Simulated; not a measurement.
# Hf3TiO8: the cell at several levels of theory

Cell and atoms of Hf3TiO8, tetragonal host are relaxed in turn with PBE, r2SCAN and PBEsol. This is a trial cell built on a prototype, not taken from a measured structure, and it needn't be the compound's ground state.

Code: an electronic-structure code. PAW datasets, plane waves, zero pressure. Spin-unpolarised throughout. Whether this structure exists isn't addressed.

### 1 Starting point

This is the cell as the run starts from it, not yet at rest; its lengths are not the crystal's.

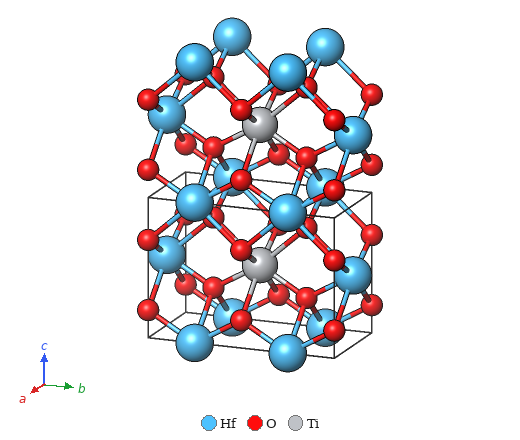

The structure, slightly off an axis: hafnium blue, oxygen red, titanium light grey. 1×1×2 cells are drawn.

Coordinates:

```cif
data_structure
_symmetry_space_group_name_H-M 'Pmm2'
_symmetry_Int_Tables_number 25
_cell_length_a 3.5216
_cell_length_b 7.0433
_cell_length_c 5.1190
_cell_angle_alpha 90.000
_cell_angle_beta 90.000
_cell_angle_gamma 90.000
_cell_volume 126.97
loop_
_atom_site_label
_atom_site_type_symbol
_atom_site_symmetry_multiplicity
_atom_site_Wyckoff_symbol
_atom_site_fract_x
_atom_site_fract_y
_atom_site_fract_z
_atom_site_occupancy
Hf1 Hf 1 c 0.50000 0.00000 0.50000 1
Hf2 Hf 2 g 0.00000 0.75000 0.00000 1
O1 O 2 h 0.50000 0.75000 0.30279 1
O2 O 1 a 0.00000 0.00000 0.19721 1
O3 O 1 a 0.00000 0.00000 0.69721 1
O4 O 2 h 0.50000 0.75000 0.80279 1
Ti1 Ti 1 d 0.50000 0.50000 0.50000 1
O5 O 1 b 0.00000 0.50000 0.19721 1
O6 O 1 b 0.00000 0.50000 0.69721 1
```

### 2 Relaxation with PBE

Contents of input.yaml:

```yaml
crystal:
  lattice:
    - [3.5216305, 0.0, 0.0]
    - [0.0, 7.04326099, 0.0]
    - [0.0, 0.0, 5.11896717]
  atoms:
    - { symbol: Hf, position: [0.5, 0.0, 0.5] }
    - { symbol: Hf, position: [0.0, 0.75, 0.0] }
    - { symbol: O, position: [0.5, 0.75, 0.30279212] }
    - { symbol: O, position: [0.0, 0.0, 0.19720788] }
    - { symbol: O, position: [0.0, 0.0, 0.69720788] }
    - { symbol: O, position: [0.5, 0.75, 0.80279212] }
    - { symbol: Ti, position: [0.5, 0.5, 0.5] }
    - { symbol: Hf, position: [0.0, 0.25, 0.0] }
    - { symbol: O, position: [0.5, 0.25, 0.30279212] }
    - { symbol: O, position: [0.0, 0.5, 0.19720788] }
    - { symbol: O, position: [0.0, 0.5, 0.69720788] }
    - { symbol: O, position: [0.5, 0.25, 0.80279212] }
kpoints:
  mp_grid: { grid: [6, 4, 4] }
hamiltonian:
  xc: pbe
scf:
  occupations: { method: fermi_dirac, width: 0.02 }
relax:
  f_tol: 0.005
  cell: {}
```

Log:

```text
Engine: dft, x86_64-unknown-linux-gnu
Pseudopotentials: kind: paw
Pseudopotential: Hf, paw, valence charge 26, recommended cutoff 420 eV (normal), Hf.paw
Pseudopotential: O, paw, valence charge 6, recommended cutoff 420 eV (normal), O.paw
Pseudopotential: Ti, paw, valence charge 12, recommended cutoff 420 eV (normal), Ti.paw
Functional definition: PBE
  parameter kappa = 0.804
  parameter beta = 0.06672455060314922
  exchange = pbe_x(kappa = kappa, mu = beta*pi^2/3)
  correlation = pbe_c(beta = beta)
Crystal: 12 atoms, lattice volume = 126.970 Å³
Basis set: ecut = 420 eV, 2501 PW (Γ), exchange–correlation on 48×96×72 points (8 copies of the dense FFT grid, shifted against one another)
Bands: 83, of which v1, the nominal top of the filled ones, is band 69 counted from 1 (68 counted from 0)
Symmetry: 4 space group operations
Space group: Pmm2 (ITA 25), of the structure as read, at distance tolerance 5.0e-5 Å
k-points: 36 of 96 (time reversal used)
Non-local potential: Hf, projectors of the file, l = 0: 3, l = 1: 2, l = 2: 2, l = 3: 3
Non-local potential: O, projectors of the file, l = 0: 2, l = 1: 2, l = 2: 1
Non-local potential: Ti, projectors of the file, l = 0: 3, l = 1: 2, l = 2: 3, l = 3: 1
PAW form: soft (Blöchl's): semilocal exchange-correlation on the pseudo side does not see the compensation charge
PAW one-centre angular grid: Hf, 590 points (default); XC on 64 Gauss nodes
PAW one-centre angular grid: O, 110 points (default); XC on 64 Gauss nodes
PAW one-centre angular grid: Ti, 590 points (default); XC on 64 Gauss nodes
Initial density: superposition of atomic densities (neutral atoms: chi_scale 0, normalization atom), corrected by the library's trained network
Initial wavefunctions: pseudopotential atomic-orbital guess
Functional: x = pbe(κ = 0.804, μ = 0.2195149727645171), c = pbe(β = 0.06672455060314922)
SCF iter   1: F=—  HF=-54222.123706 eV  |F-HF|=—  |Δ(HF+E_count)|=         —  Δρ=4.52e-3  dr2=1.56e-2  ethr=1.77e-3  ⟨swp⟩=5.8  Hψ=9279  notcnv=0  defer=106
preconditioner: auto → Resta (q_TF=auto, 2.766 Å⁻¹)  ε∞=5.8  [insulator: Δε(μ)=2.368 eV  Ē_g=17.199 eV  σ=0.020 eV  W_gap=1.00  n_scr=44 (ndim 8)  ℏωp=37.6 eV  f_vac=0.048  D(μ)=0.00/eV (n_scr^D=0)  ε∞_Penn≈5.8]
SCF iter   2: F=—  HF=-54222.123754 eV  |F-HF|=—  |Δ(HF+E_count)|=   4.86e-5  Δρ=2.63e-3  dr2=5.92e-3  ethr=1.13e-5  ⟨swp⟩=2.0  Hψ=5531  notcnv=0  defer=327
SCF iter   3: F=—  HF=-54222.124436 eV  |F-HF|=—  |Δ(HF+E_count)|=   6.82e-4  Δρ=1.45e-3  dr2=2.36e-3  ethr=4.29e-6  ⟨swp⟩=2.0  Hψ=5178  notcnv=0  defer=327
SCF iter   4: F=—  HF=-54222.124825 eV  |F-HF|=—  |Δ(HF+E_count)|=   3.88e-4  Δρ=2.99e-4  dr2=1.57e-4  ethr=1.71e-6  ⟨swp⟩=2.0  Hψ=3989  notcnv=0  defer=327
SCF iter   5: F=—  HF=-54222.123745 eV  |F-HF|=—  |Δ(HF+E_count)|=   1.08e-3  Δρ=1.83e-4  dr2=4.40e-5  ethr=1.14e-7  ⟨swp⟩=2.0  Hψ=4373  notcnv=0  defer=327
SCF iter   6: F=—  HF=-54222.123990 eV  |F-HF|=—  |Δ(HF+E_count)|=   2.45e-4  Δρ=6.35e-5  dr2=5.86e-6  ethr=3.19e-8  ⟨swp⟩=2.0  Hψ=4565  notcnv=0  defer=327
SCF iter   7: F=—  HF=-54222.123991 eV  |F-HF|=—  |Δ(HF+E_count)|=   1.28e-6  Δρ=3.02e-5  dr2=1.06e-6  ethr=4.25e-9  ⟨swp⟩=2.0  Hψ=4562  notcnv=0  defer=327
SCF iter   8: F=—  HF=-54222.123992 eV  |F-HF|=—  |Δ(HF+E_count)|=   5.69e-7  Δρ=1.37e-5  dr2=2.19e-7  ethr=7.65e-10  ⟨swp⟩=2.0  Hψ=4726  notcnv=0  defer=327
SCF iter   9: F=-54222.123992 eV  HF=-54222.123992 eV  |F-HF|=1.75e-9  |Δ(HF+E_count)|=   7.40e-8  Δρ=4.11e-6  dr2=2.28e-8  ethr=7.25e-11  ⟨swp⟩=4.9  Hψ=11404  notcnv=0
SCF 1 converged in 9 iterations: F = -54222.123992 eV  dr2 = 2.28e-8
relax step   1: F+E_penalty+E_count = -54222.12399194 eV  Δ(F+E_penalty+E_count) = +0.000e0 eV  max|allowed force component| = 1.617e0 eV/Å  Δτ_max = 0.0000 Å  P = +9.284 GPa  Ω = 126.970 Å³  (9 SCF iters, dr2 threshold 1.00e-7 eV, accepted)
[... from here on, the SCF cycles and remarks between the steps are left out ...]
relax step   2: F+E_penalty+E_count = -54222.44596798 eV  Δ(F+E_penalty+E_count) = -3.220e-1 eV  max|allowed force component| = 8.390e-1 eV/Å  Δτ_max = 0.1141 Å  P = -2.282 GPa  Ω = 132.500 Å³  energy of the carried Pulay correction = -2.730e-2 eV  (9 SCF iters, dr2 threshold 1.20e-6 eV, accepted)
relax step   3: F+E_penalty+E_count = -54222.50309940 eV  Δ(F+E_penalty+E_count) = -5.713e-2 eV  max|allowed force component| = 5.441e-1 eV/Å  Δτ_max = 0.0436 Å  P = -0.986 GPa  Ω = 132.150 Å³  energy of the carried Pulay correction = -2.560e-2 eV  (7 SCF iters, dr2 threshold 1.20e-6 eV, accepted)
relax step   4: F+E_penalty+E_count = -54222.55858408 eV  Δ(F+E_penalty+E_count) = -5.548e-2 eV  max|allowed force component| = 2.207e-1 eV/Å  Δτ_max = 0.0877 Å  P = +0.909 GPa  Ω = 132.132 Å³  energy of the carried Pulay correction = -2.551e-2 eV  (7 SCF iters, dr2 threshold 1.20e-6 eV, accepted)
relax step   5: F+E_penalty+E_count = -54222.56623885 eV  Δ(F+E_penalty+E_count) = -7.655e-3 eV  max|allowed force component| = 1.144e-1 eV/Å  Δτ_max = 0.0463 Å  P = +0.084 GPa  Ω = 133.501 Å³  energy of the carried Pulay correction = -3.211e-2 eV  (8 SCF iters, dr2 threshold 1.20e-6 eV, accepted)
relax step   6: F+E_penalty+E_count = -54222.56858448 eV  Δ(F+E_penalty+E_count) = -2.346e-3 eV  max|allowed force component| = 6.466e-2 eV/Å  Δτ_max = 0.0138 Å  P = -0.110 GPa  Ω = 133.585 Å³  energy of the carried Pulay correction = -3.251e-2 eV  (6 SCF iters, dr2 threshold 8.17e-7 eV, accepted)
relax step   7: F+E_penalty+E_count = -54222.56997091 eV  Δ(F+E_penalty+E_count) = -1.386e-3 eV  max|allowed force component| = 3.234e-2 eV/Å  Δτ_max = 0.0078 Å  P = -0.077 GPa  Ω = 133.542 Å³  energy of the carried Pulay correction = -3.231e-2 eV  (6 SCF iters, dr2 threshold 4.53e-7 eV, accepted)
relax step   8: F+E_penalty+E_count = -54222.57028151 eV  Δ(F+E_penalty+E_count) = -3.106e-4 eV  max|allowed force component| = 1.058e-2 eV/Å  Δτ_max = 0.0070 Å  P = +0.057 GPa  Ω = 133.524 Å³  energy of the carried Pulay correction = -3.222e-2 eV  (7 SCF iters, dr2 threshold 6.54e-8 eV, accepted)
relax step   9: F+E_penalty+E_count = -54222.57015658 eV  Δ(F+E_penalty+E_count) = +1.249e-4 eV  max|allowed force component| = 4.239e-3 eV/Å  Δτ_max = 0.0024 Å  P = -0.012 GPa  Ω = 133.559 Å³  energy of the carried Pulay correction = -3.239e-2 eV  (6 SCF iters, dr2 threshold 2.12e-8 eV, accepted)
relax step  10: F+E_penalty+E_count = -54222.61488845 eV  Δ(F+E_penalty+E_count) = -4.473e-2 eV  max|allowed force component| = 5.018e-3 eV/Å  Δτ_max = 0.0000 Å  P = +0.524 GPa  Ω = 133.559 Å³  stress off target by 7.53e-1 GPa  SCF on the basis re-selected at this cell (its energy is not comparable with the rows above)  (9 SCF iters)
relax step  11: F+E_penalty+E_count = -54222.61354497 eV  Δ(F+E_penalty+E_count) = +1.343e-3 eV  max|allowed force component| = 1.671e-2 eV/Å  Δτ_max = 0.0102 Å  P = -0.020 GPa  Ω = 134.080 Å³  energy of the carried Pulay correction = -2.503e-3 eV  (6 SCF iters, dr2 threshold 1.20e-6 eV, accepted)
relax step  12: F+E_penalty+E_count = -54222.61344085 eV  Δ(F+E_penalty+E_count) = +1.041e-4 eV  max|allowed force component| = 1.556e-2 eV/Å  Δτ_max = 0.0035 Å  P = +0.025 GPa  Ω = 134.103 Å³  energy of the carried Pulay correction = -2.616e-3 eV  (7 SCF iters, dr2 threshold 1.74e-8 eV, accepted)
relax step  13: F+E_penalty+E_count = -54222.61347106 eV  Δ(F+E_penalty+E_count) = -3.021e-5 eV  max|allowed force component| = 8.562e-3 eV/Å  Δτ_max = 0.0012 Å  P = +0.000 GPa  Ω = 134.101 Å³  energy of the carried Pulay correction = -2.607e-3 eV  (5 SCF iters, dr2 threshold 1.51e-8 eV, accepted)
relax step  14: F+E_penalty+E_count = -54222.61348823 eV  Δ(F+E_penalty+E_count) = -1.717e-5 eV  max|allowed force component| = 2.320e-3 eV/Å  Δτ_max = 0.0004 Å  P = +0.002 GPa  Ω = 134.099 Å³  energy of the carried Pulay correction = -2.594e-3 eV  (6 SCF iters, dr2 threshold 4.58e-9 eV, accepted)
relax step  15: F+E_penalty+E_count = -54222.61607532 eV  Δ(F+E_penalty+E_count) = -2.587e-3 eV  max|allowed force component| = 2.268e-3 eV/Å  Δτ_max = 0.0000 Å  P = +0.016 GPa  Ω = 134.099 Å³  stress off target by 3.32e-2 GPa  SCF on the basis re-selected at this cell (its energy is not comparable with the rows above)  (6 SCF iters)
basis re-selected at this cell: Δ(F+E_penalty+E_count) = -2.587e-3 eV, ΔP = +0.013 GPa vs the last step (what re-selecting the basis moved, of the pressure what is left beyond the Pulay correction that the steps carried, after the strain that the cell walked since its last selection, with what the two solves' SCF thresholds leave and, on support functions, any second-order correction that the steps lacked; it is no measure of the basis error at this ecutwfc). This SCF's stress stands 3.32e-2 GPa from its target on what of the cell is left free (relax.cell.stress_tol is 5.00e-2 GPa) and its largest allowed force component is 2.27e-3 eV/Å (relax.f_tol is 5.00e-3 eV/Å): within both
SCF converged after 6 iterations
Free energy (F): -54222.616075 eV
Harris-Foulkes:  -54222.616075 eV  (|F-HF|=1.96e-10)
Internal energy: -54222.616075 eV  (E = F + TS)
E sigma→0 (E₀):  -54222.616075 eV
Fermi energy:    14.583682 eV
--- Per-component energies (eV) ---
  E_band       = -193.069106
  E_kinetic    = 2935.874987
  E_local      = -20199.067482  (includes V_loc(G=0)·N_el)
  E_nonlocal   = -3341.936977
  E_hartree    = 9131.835424
  E_xc         = -1588.842090
  E_vxc        = -1675.202169  (∫ρ·V_xc dr)
  E_paw        = -23090.601396  (= ΣΔE_a)
  E_vpaw       = 3823.570710  (= ΣTr[D̂ρ^β])
  E_aug_tail   = 0.020134  (compensation charges beyond the density's cutoff)
  E_ewald      = -18069.898676
  E_smearing   = -0.000000  (= −TS)
  E_closure    = 0.000000  (closes the sum)
  Σ components = -54222.616075   (vs F -54222.616075, Δ=0.00e0)
--- Forces (eV/Å), atoms counted from 1 ---
  atom   1  Hf     0.00000000    -0.00000000    -0.00226801
  atom   2  Hf    -0.00000000     0.00050964    -0.00116404
  atom   3  O      0.00000000     0.00013342     0.00111895
  atom   4  O      0.00000000     0.00000000     0.00081458
  atom   5  O     -0.00000000    -0.00000000     0.00179191
  atom   6  O      0.00000000    -0.00041518     0.00032255
  atom   7  Ti    -0.00000000    -0.00000000    -0.00079829
  atom   8  Hf     0.00000000    -0.00050964    -0.00116404
  atom   9  O     -0.00000000    -0.00013342     0.00111895
  atom  10  O      0.00000000     0.00000000     0.00040693
  atom  11  O     -0.00000000    -0.00000000    -0.00050208
  atom  12  O      0.00000000     0.00041518     0.00032255
  max |Σ_I F_I| component: 3.88e-8 eV/Å
--- Stress (GPa, compression-positive) ---
       -0.004402       0.000000       0.000000
        0.000000       0.018309       0.000000
        0.000000       0.000000       0.033175
  P = ⅓ Tr σ = 0.0157 GPa (0.157 kbar)
--- Band table (eV; the first three rows and the last of 36) ---
  k-point 0: bands = ["-47.4395", "-47.1321", "-47.1268", "-43.4799", "-19.7567", "-19.7092", "-19.5989", "-16.3114", "-16.1609", "-16.1074", "-16.0640", "-15.9434", "-15.9290", "-15.7920", "-15.7758", "-15.7666", "-4.8593", "-3.6554", "-3.6228", "-3.2651", "-3.1576", "-2.9599", "-2.9562", "-2.5726", "2.6747", "2.6816", "2.6825", "2.7019", "2.7024", "2.7194", "2.7458", "2.9793", "2.9952", "2.9956", "2.9990", "2.9998", "3.0147", "3.0221", "3.0253", "3.0303", "3.0320", "3.0377", "3.0521", "3.0587", "3.1222", "8.1004", "8.4511", "8.5604", "8.7423", "8.8653", "8.9843", "9.8324", "9.8820", "10.1293", "10.1410", "10.5281", "10.5716", "10.9090", "11.0214", "11.4757", "11.5061", "11.6342", "11.8545", "11.8629", "12.5856", "12.8276", "12.9732", "13.0531", "13.1228", "16.0636", "16.2772", "17.2959", "17.5909", "18.2120", "18.2127", "18.5282", "18.5285", "18.9378", "19.0925", "19.3554", "19.5777", "20.2625", "21.0479"]
[... 3 lines left out ...]
--- Relaxed structure (13 steps of the walk, 13 accepted, 2 SCFs on fresh bases) ---
  F+E_penalty+E_count = -54222.61607532 eV   max|allowed force component| = 2.268e-3 eV/Å   (the final SCF, on the basis selected at the relaxed cell)
  cell:  # Å, volume = 134.0988 Å³
    - [3.541056590491379, 0.0, 0.0]
    - [0.0, 7.152322261833607, 0.0]
    - [0.0, 0.0, 5.2947427593854375]
  atoms:
    - { symbol: Hf, position: [0.49999999999999994, -1.4880353029049418e-19, 0.5105713243502102] }
    - { symbol: Hf, position: [-4.771009504760147e-36, 0.7525426638126993, 0.0028856925462385067] }
    - { symbol: O, position: [0.49999999999999994, 0.7399355185599837, 0.32267217498212114] }
    - { symbol: O, position: [-1.3529728446334745e-36, -1.4880353029049418e-19, 0.20858496507718052] }
    - { symbol: O, position: [-1.3529728446334745e-36, -1.4880353029049418e-19, 0.7049857357827931] }
    - { symbol: O, position: [0.49999999999999994, 0.7525866942603769, 0.8133160660245078] }
    - { symbol: Ti, position: [0.49999999999999994, 0.5, 0.486772818069608] }
    - { symbol: Hf, position: [-4.771009504760147e-36, 0.24745733618730067, 0.0028856925462385067] }
    - { symbol: O, position: [0.49999999999999994, 0.26006448144001626, 0.32267217498212114] }
    - { symbol: O, position: [-1.3529728446334745e-36, 0.5, 0.1643448158132139] }
    - { symbol: O, position: [-1.3529728446334745e-36, 0.5, 0.6469924738012582] }
    - { symbol: O, position: [0.49999999999999994, 0.24741330573962317, 0.8133160660245078] }
```

It took 42 s on 1 × NVIDIA H100 80GB HBM3 with 2 threads of AMD EPYC 7R13 (Zen 3), shared host; peak host memory 1.4 GiB.

Step by step:

```csv
step,energy change (meV/atom),largest force (eV/Å),pressure (GPa),volume (Å³/atom)
1,0.0,1.6170,9.28,10.581
2,-26.8,0.8390,-2.28,11.042
3,-31.6,0.5441,-0.99,11.012
4,-36.2,0.2207,0.91,11.011
5,-36.9,0.1144,0.08,11.125
6,-37.0,0.0647,-0.11,11.132
7,-37.2,0.0323,-0.08,11.128
8,-37.2,0.0106,0.06,11.127
9,-37.2,0.0042,-0.01,11.130
10,-40.9,0.0050,0.52,11.130
11,-40.8,0.0167,-0.02,11.173
12,-40.8,0.0156,0.02,11.175
13,-40.8,0.0086,0.00,11.175
14,-40.8,0.0023,0.00,11.175
15,-41.0,0.0023,0.02,11.175
```

Steps 10, 15 solve the same cell on a plane-wave basis chosen anew, so the energy can jump there without a move.

The table lists every geometry solved, with passes on a fresh basis, whose energies don't compare exactly with the rows above.

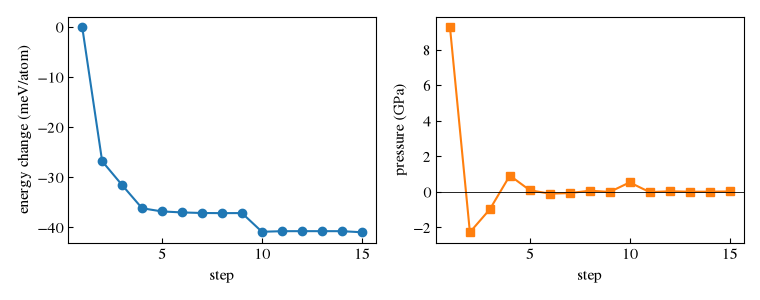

Energy (left) and pressure (right) by step.

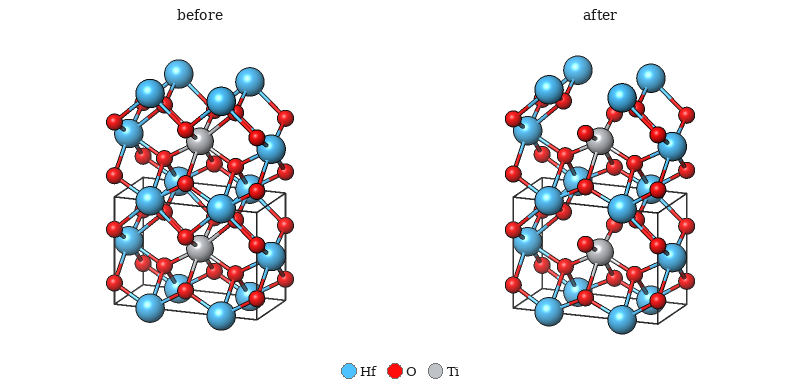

Start and end of the relaxation side by side.

```
                       before   after   change
                a (Å)   3.522   3.541  +0.55 %
                b (Å)   7.043   7.152  +1.55 %
                c (Å)   5.119   5.295  +3.43 %
     volume (Å³/atom)  10.581  11.175  +5.61 %
shortest distance (Å)   2.030   1.924  -5.23 %
          space group    Pmm2    Pmm2     same
```

(Part 1 of 3 ends here.)
